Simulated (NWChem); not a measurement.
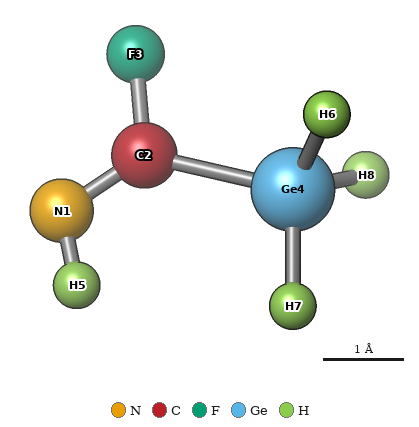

**Figure 1.** The input geometry (ball-and-stick view, seen at a tilt; atoms are numbered from 1 in the order of the input). Sticks mark near contacts.

Run report: CH₄FGeN, energy and gradient calculation (part 1 of 2)

CH₄FGeN, SMILES N=[C](F)[GeH3], computed with HF/3-21G, RHF (NWChem 7.3.0).

The geometry comes from this level: PBE0-D4/def2-TZVP.

Output:
```
Northwest Computational Chemistry Package (NWChem) 7.3.0
             --------------------------------------------------------

           Job information
           ---------------

    nwchem branch   = 7.3.0
    use scalapack   = T
    input           = geom.nw
    prefix          = geom.
    data base       = ./geom.db
    status          = startup
    nproc           =        1

           Memory information
           ------------------

    heap     =     72089598 doubles =      550.0 Mbytes
    stack    =     72089595 doubles =      550.0 Mbytes
    global   =    144179200 doubles =     1100.0 Mbytes (distinct from heap & stack)
    total    =    288358393 doubles =     2200.0 Mbytes
    verify   = yes
    hardfail = no

           Directory information
           ---------------------

  0 permanent = .
  0 scratch   = .

                                NWChem Input Module
                                -------------------

 Scaling coordinates for geometry "geometry" by  1.889725989
 (inverse scale =  0.529177249)

                             Geometry "geometry" -> ""
                             -------------------------

 Output coordinates in angstroms (scale by  1.889725989 to convert to a.u.)

  No.       Tag          Charge          X              Y              Z
 ---- ---------------- ---------- -------------- -------------- --------------
    1 N                    7.0000     1.89590000     0.22230000    -0.34850000
    2 C                    6.0000     0.90810000     0.02730000     0.38560000
    3 F                    9.0000     1.13740000    -0.12710000     1.70240000
    4 Ge                  32.0000    -1.01990000    -0.10380000    -0.03550000
    5 H                    1.0000     1.61720000     0.32540000    -1.31990000
    6 H                    1.0000    -1.76620000     1.00690000     0.71030000
    7 H                    1.0000    -1.14970000     0.07160000    -1.55390000
    8 H                    1.0000    -1.53070000    -1.47960000     0.40370000

      Atomic Mass
      -----------

      N                 14.003070
      C                 12.000000
      F                 18.998400
      Ge                73.921900
      H                  1.007825

 Effective nuclear repulsion energy (a.u.)     257.9921983117

            Nuclear Dipole moment (a.u.)
            ----------------------------
        X                 Y               Z
 ---------------- ---------------- ----------------
   -12.3015492679    -5.3314839316    23.2434406869

            XYZ format geometry
            -------------------
     8
 geometry
 N                     1.89590000     0.22230000    -0.34850000
 C                     0.90810000     0.02730000     0.38560000
 F                     1.13740000    -0.12710000     1.70240000
 Ge                   -1.01990000    -0.10380000    -0.03550000
 H                     1.61720000     0.32540000    -1.31990000
 H                    -1.76620000     1.00690000     0.71030000
 H                    -1.14970000     0.07160000    -1.55390000
 H                    -1.53070000    -1.47960000     0.40370000

 ==============================================================================
                                internuclear distances
 ------------------------------------------------------------------------------
       center one      |      center two      | atomic units |  angstroms
 ------------------------------------------------------------------------------
    2 C                |   1 N                |     2.35472  |     1.24606
    3 F                |   2 C                |     2.54263  |     1.34550
    4 Ge               |   2 C                |     3.73750  |     1.97780
    5 H                |   1 N                |     1.91965  |     1.01584
    6 H                |   4 Ge               |     2.89494  |     1.53194
    7 H                |   4 Ge               |     2.89884  |     1.53400
    8 H                |   4 Ge               |     2.89482  |     1.53187
 ------------------------------------------------------------------------------
                         number of included internuclear distances:          7
 ==============================================================================

 ==============================================================================
                                 internuclear angles
 ------------------------------------------------------------------------------
        center 1       |       center 2       |       center 3       |  degrees
 ------------------------------------------------------------------------------
    2 C                |   1 N                |   5 H                |   111.21
    1 N                |   2 C                |   3 F                |   117.35
    1 N                |   2 C                |   4 Ge               |   131.13
    3 F                |   2 C                |   4 Ge               |   111.52
    2 C                |   4 Ge               |   6 H                |   108.86
    2 C                |   4 Ge               |   7 H                |   106.60
    2 C                |   4 Ge               |   8 H                |   108.88
    6 H                |   4 Ge               |   7 H                |   110.96
    6 H                |   4 Ge               |   8 H                |   110.43
    7 H                |   4 Ge               |   8 H                |   110.99
 ------------------------------------------------------------------------------
                            number of included internuclear angles:         10
 ==============================================================================

 Summary of "ao basis" -> "" (spherical)
 ------------------------------------------------------------------------------
       Tag                 Description            Shells   Functions and Types
 ---------------- ------------------------------  ------  ---------------------
 *                           3-21G                    on all atoms

                      Basis "ao basis" -> "ao basis" (spherical)
                      -----
  [basis functions not shown]

 Summary of "ao basis" -> "ao basis" (spherical)
 ------------------------------------------------------------------------------
       Tag                 Description            Shells   Functions and Types
 ---------------- ------------------------------  ------  ---------------------
 N                           3-21G                   5        9   3s2p
 C                           3-21G                   5        9   3s2p
 F                           3-21G                   5        9   3s2p
 Ge                          3-21G                  10       22   5s4p1d
 H                           3-21G                   2        2   2s

                                 NWChem SCF Module
                                 -----------------

  ao basis        = "ao basis"
  functions       =    57
  atoms           =     8
  closed shells   =    29
  open shells     =     0
  charge          =   0.00
  wavefunction    = RHF
  input vectors   = atomic
  output vectors  = ./geom.movecs
  use symmetry    = F
  symmetry adapt  = F

 Summary of "ao basis" -> "ao basis" (spherical)
 ------------------------------------------------------------------------------
       Tag                 Description            Shells   Functions and Types
 ---------------- ------------------------------  ------  ---------------------
 N                           3-21G                   5        9   3s2p
 C                           3-21G                   5        9   3s2p
 F                           3-21G                   5        9   3s2p
 Ge                          3-21G                  10       22   5s4p1d
 H                           3-21G                   2        2   2s

 Forming initial guess at       0.0s

      Superposition of Atomic Density Guess
      -------------------------------------

 Sum of atomic energies:       -2257.59991828

      Non-variational initial energy
      ------------------------------

 Total energy =   -2259.067780
 1-e energy   =   -3663.497273
 2-e energy   =    1146.437294
 HOMO         =      -0.295582
 LUMO         =       0.040620

 Starting SCF solution at       0.1s

 ----------------------------------------------
         Quadratically convergent ROHF

 Convergence threshold     :          1.000E-08
 Maximum no. of iterations :           80
 Final Fock-matrix accuracy:          1.000E-10
 ----------------------------------------------

              iter       energy          gnorm     gmax       time
             ----- ------------------- --------- --------- --------
                 1    -2258.2314243949  1.06D+00  2.97D-01      0.2
                 2    -2258.3040656544  3.18D-01  6.54D-02      0.5
                 3    -2258.3149029051  1.30D-02  3.86D-03      0.9
                 4    -2258.3149332504  1.22D-04  3.50D-05      1.4
                 5    -2258.3149332517  6.64D-09  1.30D-09      2.4

       Final RHF  results
       ------------------

         Total SCF energy =  -2258.314933251738
      One-electron energy =  -3662.588433559351
      Two-electron energy =   1146.281301995942
 Nuclear repulsion energy =    257.992198311670

        Time for solution =      2.3s

             Final eigenvalues
             -----------------

              1
    1 -402.7330
    2  -51.9598
    3  -45.9715
    4  -45.9713
    5  -45.9711
    6  -26.1694
    7  -15.4969
    8  -11.3094
    9   -7.1808
   10   -5.1347
   11   -5.1343
   12   -5.1340
   13   -1.6151
   14   -1.5834
   15   -1.5825
   16   -1.5822
   17   -1.5806
   18   -1.5805
   19   -1.2483
   20   -0.8482
   21   -0.7836
   22   -0.6991
   23   -0.6775
   24   -0.6448
   25   -0.5597
   26   -0.5034
   27   -0.4971
   28   -0.4437
   29   -0.4168
   30    0.1330
   31    0.1391
   32    0.1821
   33    0.2374
   34    0.2593
   35    0.2824
   36    0.3740
   37    0.3996
   38    0.4106
   39    0.4488

                       ROHF Final Molecular Orbital Analysis
                       -------------------------------------

 Vector   19  Occ=2.000000D+00  E=-1.248306D+00
              MO Center=  1.5D+00,  1.6D-01, -1.8D-01, r^2= 7.8D-01
   Bfn.  Coefficient  Atom+Function         Bfn.  Coefficient  Atom+Function
  ----- ------------  ---------------      ----- ------------  ---------------
     6      0.599649  1 N  s                  1     -0.196178  1 N  s
     2      0.182457  1 N  s                 24     -0.165849  3 F  s

 Vector   20  Occ=2.000000D+00  E=-8.481547D-01
              MO Center=  7.2D-01, -1.5D-02,  5.6D-01, r^2= 2.6D+00
   Bfn.  Coefficient  Atom+Function         Bfn.  Coefficient  Atom+Function
  ----- ------------  ---------------      ----- ------------  ---------------
    15      0.393271  2 C  s                  6     -0.257622  1 N  s
    24     -0.258745  3 F  s                 27     -0.239494  3 F  pz
    37      0.231572  4 Ge s                 23     -0.226520  3 F  pz
    11      0.151339  2 C  s

 Vector   21  Occ=2.000000D+00  E=-7.835898D-01
              MO Center=  4.4D-01,  2.9D-03,  2.3D-01, r^2= 3.3D+00
   Bfn.  Coefficient  Atom+Function         Bfn.  Coefficient  Atom+Function
  ----- ------------  ---------------      ----- ------------  ---------------
    37      0.264093  4 Ge s                 12     -0.211727  2 C  px
     5     -0.208938  1 N  pz                27      0.189843  3 F  pz
    41      0.189496  4 Ge s                 33     -0.184730  4 Ge s
    23      0.181355  3 F  pz

 Vector   22  Occ=2.000000D+00  E=-6.991229D-01
              MO Center=  7.0D-01, -1.4D-02,  5.4D-01, r^2= 3.5D+00
   Bfn.  Coefficient  Atom+Function         Bfn.  Coefficient  Atom+Function
  ----- ------------  ---------------      ----- ------------  ---------------
    25      0.303068  3 F  px                21      0.285312  3 F  px
    27      0.215107  3 F  pz                37      0.212812  4 Ge s
     5      0.188861  1 N  pz                23      0.186566  3 F  pz
    14     -0.181640  2 C  pz                 6     -0.156040  1 N  s
```

The NWChem run behind this (8 atoms in its input) needed 4.2 s on one thread of Intel Xeon 6975P-C (Granite Rapids). The command was `nwchem geom.nw > geom.out`. The host was shared, so the time is rough.
